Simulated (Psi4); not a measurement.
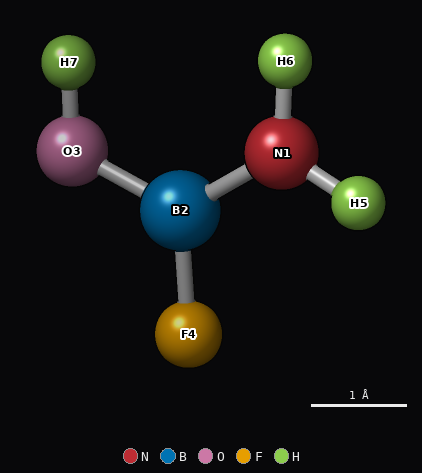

Fig. 1: The structure as given in the input (ball-and-stick view, seen at a tilt; atoms are numbered from 1 in the order of the input). Bond lengths as drawn: B–F 1.34 Å, B–N 1.41 Å, B–O 1.36 Å, H–N 1.00 Å and H–O 0.96 Å.

**Run report: BNH₃OF (charge +1), single-point calculation**

System: BNH₃OF, charge +1, multiplicity 2.
Method: wB97X-V/6-311+G**, UKS (Psi4 1.11).

The geometry is that of the parent species in another charge or spin state. The geometry comes from this level: PBE0-D4/def2-TZVP.

### The input (run_ase.py)
```python
import numpy as np
from ase.calculators.psi4 import Psi4
from ase import Atoms

a = Atoms(['N', 'B', 'O', 'F', 'H', 'H', 'H'], positions=[
    [-0.531800, 0.753400, -0.032100],
    [0.039300, -0.505700, -0.288800],
    [1.106300, -1.044300, 0.367000],
    [-0.494800, -1.258200, -1.256300],
    [-1.320400, 1.081700, -0.559700],
    [-0.210100, 1.394300, 0.668500],
    [1.472700, -0.489200, 1.055700],
])
calc = Psi4(atoms=a, method='wb97x-v', basis='6-311+G**', memory='2200MB', num_threads=1, charge=1, multiplicity=2, label='bfh3no', reference='uks')
calc.psi4.set_options({'puream': True, 'e_convergence': 1e-09, 'd_convergence': 1e-08, 'scf_type': 'pk', 'dft_radial_points': 99, 'dft_spherical_points': 590, 'maxiter': 100})
a.calc = calc

print(f'energy: {a.get_potential_energy():.6f} eV')
```

Launch command:
```bash
python run_ase.py
```

### Output
```
=> Loading Basis Set <=

    Name: 6-311+G**
    Role: ORBITAL
    Keyword: BASIS

         ---------------------------------------------------------
                                   SCF
                              UKS Reference
                        1 Threads,   2098 MiB Core
         ---------------------------------------------------------

  ==> Geometry <==

    Molecular point group: c1
    Full point group: C1

    Geometry (in Angstrom), charge = 1, multiplicity = 2:

       Center              X                  Y                   Z               Mass
    ------------   -----------------  -----------------  -----------------  -----------------
         N           -0.551193286845     1.286842245732     0.292399486721    14.003074004430
         B            0.019906713155     0.027742245732     0.035699486721    11.009305360000
         O            1.086906713155    -0.510857754268     0.691499486721    15.994914619570
         F           -0.514193286845    -0.724757754268    -0.931800513279    18.998403162730
         H           -1.339793286845     1.615142245732    -0.235200513279     1.007825032230
         H           -0.229493286845     1.927742245732     0.992999486721     1.007825032230
         H            1.453306713155     0.044242245732     1.380199486721     1.007825032230

  Running in c1 symmetry.

  Rotational constants: A =      0.33147  B =      0.31591  C =      0.16175 [cm^-1]
  Rotational constants: A =   9937.23130  B =   9470.64546  C =   4849.16493 [MHz]
  Nuclear repulsion =  114.658705407158465

  Charge       = 1
  Multiplicity = 2
  Electrons    = 31
  Nalpha       = 16
  Nbeta        = 15

  ==> Algorithm <==

  SCF Algorithm Type is PK.
  DIIS enabled.
  MOM disabled.
  Fractional occupation disabled.
  Guess Type is SAD.
  Energy threshold   = 1.00e-09
  Density threshold  = 1.00e-08
  Integral threshold = 1.00e-12

  ==> Primary Basis <==

  Basis Set: 6-311+G**
    Blend: 6-311+G**
    Number of shells: 52
    Number of basis functions: 106
    Number of Cartesian functions: 110
    Spherical Harmonics?: true
    Max angular momentum: 2

  ==> DFT Potential <==

   => LibXC <=

    Version 7.1.2

   => Composite Functional: WB97X-V <=

    wB97X-V Hyb-GGA Exchange-Correlation Functional

    Deriv               =              1
    GGA                 =           TRUE
    Meta                =          FALSE

    Exchange Hybrid     =           TRUE
    MP2 Hybrid          =          FALSE

   => Exchange-Correlation Functionals <=

    1.0000   wB97X-V range-separated functional

   => Exact (HF) Exchange <=

    0.8330            HF,LR [omega = 0.3000]
    0.1670               HF

   => LibXC Density Thresholds  <==

    XC_HYB_GGA_XC_WB97X_V:  1.00E-14

   => VV10 Non-Local Parameters <=

    VV10 B              =     6.0000E+00
    VV10 C              =     1.0000E-02

   => Molecular Quadrature <=

    Radial Scheme          =       TREUTLER
    Pruning Scheme         =           NONE
    Nuclear Scheme         =       TREUTLER

    Blocking Scheme        =         OCTREE
    BS radius alpha        =              1
    Pruning alpha          =              1
    Radial Points          =             99
    Spherical Points       =            590
    Total Points           =         393421
    Total Blocks           =           2842
    Max Points             =            256
    Max Functions          =            106
    Weights Tolerance      =       1.00E-15

  ==> Integral Setup <==

  Using in-core PK algorithm.
   Calculation information:
      Number of atoms:                   7
      Number of AO shells:              52
      Number of primitives:             94
      Number of atomic orbitals:       110
      Number of basis functions:       106

      Integral cutoff                 1.00e-12
      Number of threads:                 1

  Performing in-core PK
  Using 48248868 doubles for integral storage.
  We computed 881760 shell quartets total.
  Whereas there are 950131 unique shell quartets.

  Computing range-separated integrals for PK
  We computed 881760 wK shell quartets total.
  Whereas there are 950131 wK unique shell quartets.

  ==> DiskJK: Disk-Based J/K Matrices <==

    J tasked:                  Yes
    K tasked:                  Yes
    wK tasked:                 Yes
    Omega:               3.000E-01
    Memory [MiB]:              963
    Schwarz Cutoff:          1E-12

  Cached 50.0% of DFT collocation blocks in 0.485 [GiB].

  Minimum eigenvalue in the overlap matrix is 7.3212721594E-04.
  Reciprocal condition number of the overlap matrix is 9.1274687104E-05.
    Using symmetric orthogonalization.

  ==> Pre-Iterations <==

  SCF Guess: Superposition of Atomic Densities via on-the-fly atomic UHF (no occupation information).

   -------------------------
    Irrep   Nso     Nmo
   -------------------------
     A        106     106
   -------------------------
    Total     106     106
   -------------------------

  ==> Iterations <==

                        Total Energy        Delta E     RMS |[F,P]|

   @UKS iter SAD:  -255.69365445823473   -2.55694e+02   0.00000e+00
   @UKS iter   1:  -256.07843179957871   -3.84777e-01   6.06394e-03 ADIIS/DIIS
   @UKS iter   2:  -256.08447626470610   -6.04447e-03   6.33701e-03 ADIIS/DIIS
   @UKS iter   3:  -256.22538067657035   -1.40904e-01   1.00141e-03 ADIIS/DIIS
   @UKS iter   4:  -256.22952936665104   -4.14869e-03   3.14219e-04 ADIIS/DIIS
   @UKS iter   5:  -256.23011630743611   -5.86941e-04   1.25449e-04 ADIIS/DIIS
   @UKS iter   6:  -256.23022681964721   -1.10512e-04   5.17092e-05 DIIS
   @UKS iter   7:  -256.23026439045833   -3.75708e-05   2.08213e-05 DIIS
   @UKS iter   8:  -256.23027657731268   -1.21869e-05   9.78385e-06 DIIS
   @UKS iter   9:  -256.23027917021113   -2.59290e-06   5.80476e-06 DIIS
   @UKS iter  10:  -256.23028049955775   -1.32935e-06   3.13049e-06 DIIS
   @UKS iter  11:  -256.23028103845837   -5.38901e-07   1.18510e-06 DIIS
   @UKS iter  12:  -256.23028111930370   -8.08453e-08   3.57751e-07 DIIS
   @UKS iter  13:  -256.23028112783015   -8.52646e-09   1.03922e-07 DIIS
   @UKS iter  14:  -256.23028112822959   -3.99439e-10   3.97497e-08 DIIS
   @UKS iter  15:  -256.23028112824858   -1.89857e-11   1.86116e-08 DIIS
   @UKS iter  16:  -256.23028112825392   -5.34328e-12   4.15021e-09 DIIS
  Energy and wave function converged.

  ==> Post-Iterations <==

   Electrons on quadrature grid:
      Nalpha   =   16.0000001152 ; deviation = 1.152e-07
      Nbeta    =   15.0000000701 ; deviation = 7.014e-08
      Ntotal   =   31.0000001854 ; deviation = 1.854e-07

   @Spin Contamination Metric:   9.112062948E-03
   @S^2 Expected:                7.500000000E-01
   @S^2 Observed:                7.591120629E-01
   @S   Expected:                5.000000000E-01
   @S   Observed:                5.000000000E-01

    Orbital Energies [Eh]
    ---------------------

    Alpha Occupied:

       1A    -24.974810     2A    -19.496583     3A    -14.811780
       4A     -7.192971     5A     -1.556351     6A     -1.427596
       7A     -1.383081     8A     -0.991491     9A     -0.982563
      10A     -0.936353    11A     -0.842615    12A     -0.837278
      13A     -0.765164    14A     -0.748805    15A     -0.744797
      16A     -0.718478

    Alpha Virtual:

      17A     -0.153213    18A     -0.097059    19A     -0.094854
      20A     -0.073654    21A     -0.065046    22A     -0.043375
      23A     -0.022527    24A     -0.010144    25A      0.013212
      26A      0.015259    27A      0.037715    28A      0.046145
      29A      0.099352    30A      0.103586    31A      0.120119
      32A      0.149113    33A      0.164861    34A      0.188621
      35A      0.208228    36A      0.242280    37A      0.261047
      38A      0.282645    39A      0.294704    40A      0.312691
      41A      0.329707    42A      0.399800    43A      0.409878
      44A      0.418940    45A      0.489221    46A      0.517715
      47A      0.584705    48A      0.588069    49A      0.716171
      50A      0.745680    51A      0.778472    52A      0.877118
      53A      0.908955    54A      0.912831    55A      0.993419
      56A      0.994531    57A      1.053368    58A      1.173360
      59A      1.234023    60A      1.250984    61A      1.267791
      62A      1.289637    63A      1.297168    64A      1.420211
      65A      1.456419    66A      1.458455    67A      1.543166
      68A      1.610090    69A      1.720638    70A      1.820523
      71A      1.855594    72A      1.918062    73A      1.995502
      74A      2.146748    75A      2.167560    76A      2.230383
      77A      2.277382    78A      2.339436    79A      2.452879
      80A      2.596398    81A      2.614996    82A      2.806846
      83A      2.890829    84A      2.890916    85A      2.996549
      86A      3.224802    87A      3.387065    88A      3.543954
      89A      3.655266    90A      3.710838    91A      3.748039
      92A      3.880796    93A      4.039678    94A      4.338767
      95A      4.526190    96A      4.545244    97A      4.819193
      98A      5.178492    99A      5.460868   100A      6.208802
     101A      6.276051   102A      6.432225   103A     14.535273
     104A     35.332299   105A     49.711202   106A     66.669334

    Beta Occupied:

       1A    -24.974482     2A    -19.492390     3A    -14.797137
       4A     -7.193918     5A     -1.555123     6A     -1.415176
       7A     -1.334861     8A     -0.977941     9A     -0.968394
      10A     -0.931695    11A     -0.835525    12A     -0.792025
      13A     -0.745633    14A     -0.739541    15A     -0.691200

    Beta Virtual:

      16A     -0.412614    17A     -0.149540    18A     -0.094893
      19A     -0.074931    20A     -0.071845    21A     -0.064086
      22A     -0.041773    23A     -0.022014    24A     -0.005794
      25A      0.017369    26A      0.025045    27A      0.039014
      28A      0.046437    29A      0.102213    30A      0.107440
      31A      0.120965    32A      0.149996    33A      0.165987
      34A      0.188781    35A      0.211109    36A      0.243278
      37A      0.262396    38A      0.286156    39A      0.293559
      40A      0.313356    41A      0.330433    42A      0.401355
      43A      0.419103    44A      0.422228    45A      0.490067
      46A      0.520578    47A      0.595523    48A      0.626931
      49A      0.730277    50A      0.750248    51A      0.783093
      52A      0.887481    53A      0.918483    54A      0.925440
      55A      0.999181    56A      1.007589    57A      1.053791
      58A      1.176000    59A      1.236296    60A      1.252827
      61A      1.271845    62A      1.289911    63A      1.300536
      64A      1.420450    65A      1.462408    66A      1.463046
      67A      1.552731    68A      1.612009    69A      1.720416
      70A      1.821667    71A      1.877130    72A      1.924295
      73A      1.999155    74A      2.193649    75A      2.214458
      76A      2.231048    77A      2.284101    78A      2.347289
      79A      2.455127    80A      2.596633    81A      2.626061
      82A      2.832031    83A      2.900857    84A      2.904289
      85A      3.010141    86A      3.234341    87A      3.392964
      88A      3.621104    89A      3.659383    90A      3.717510
      91A      3.751762    92A      3.882163    93A      4.042492
      94A      4.344468    95A      4.536414    96A      4.565234
      97A      4.840615    98A      5.183651    99A      5.465926
     100A      6.210576   101A      6.276341   102A      6.432753
     103A     14.534453   104A     35.350313   105A     49.716405
     106A     66.669740

    Final Occupation by Irrep:
              A
    DOCC [    15 ]
    SOCC [     1 ]
    NA   [    16 ]
    NB   [    15 ]

  @UKS Final Energy:  -256.23028112825392

   => Energetics <=

    Nuclear Repulsion Energy =            114.6587054071584646
    One-Electron Energy =                -571.2392219393259438
    Two-Electron Energy =                 222.1368518661033704
    DFT Exchange-Correlation Energy =     -21.9146374239823096
    Empirical Dispersion Energy =           0.0000000000000000
    VV10 Nonlocal Energy =                  0.1280209617925171
    Total Energy =                       -256.2302811282539210

  UHF NO Occupations:
  HONO-2 :   14  A 1.9993735
  HONO-1 :   15  A 1.9965028
  HONO-0 :   16  A 1.0000000
  LUNO+0 :   17  A 0.0034972
  LUNO+1 :   18  A 0.0006265
  LUNO+2 :   19  A 0.0002148
  LUNO+3 :   20  A 0.0001637

Computation Completed

Properties will be evaluated at   0.000000,   0.000000,   0.000000 [a0]

Properties computed using the SCF density matrix

 Multipole Moments:

 ------------------------------------------------------------------------------------
     Multipole            Electronic (a.u.)      Nuclear  (a.u.)        Total (a.u.)
 ------------------------------------------------------------------------------------

 L = 1.  Multiply by 2.5417464519 to convert [e a0] to [Debye]
 Dipole X            :         -0.7779675            0.3641782           -0.4137893
 Dipole Y            :         -1.2327933            4.0138763            2.7810830
 Dipole Z            :         -1.4960004            2.8517547            1.3557542
 Magnitude           :                                                    3.1214922

 ------------------------------------------------------------------------------------

	total time  =        159 seconds =       2.65 minutes
```

### Standard output
```
energy: -6972.381091 eV
```

### Results in brief

| quantity | value |
| --- | --- |
| outcome | converged |
| total energy | −256.230281 hartree |
| basis functions | 106 |
| ⟨S²⟩ | 0.759 |
| hardware | 1 thread of Intel Xeon @ 2.90GHz (Ice Lake), 32 GiB of memory available, shared host |
| wall time | 2.7 min |
| peak memory | 1.1 GiB |
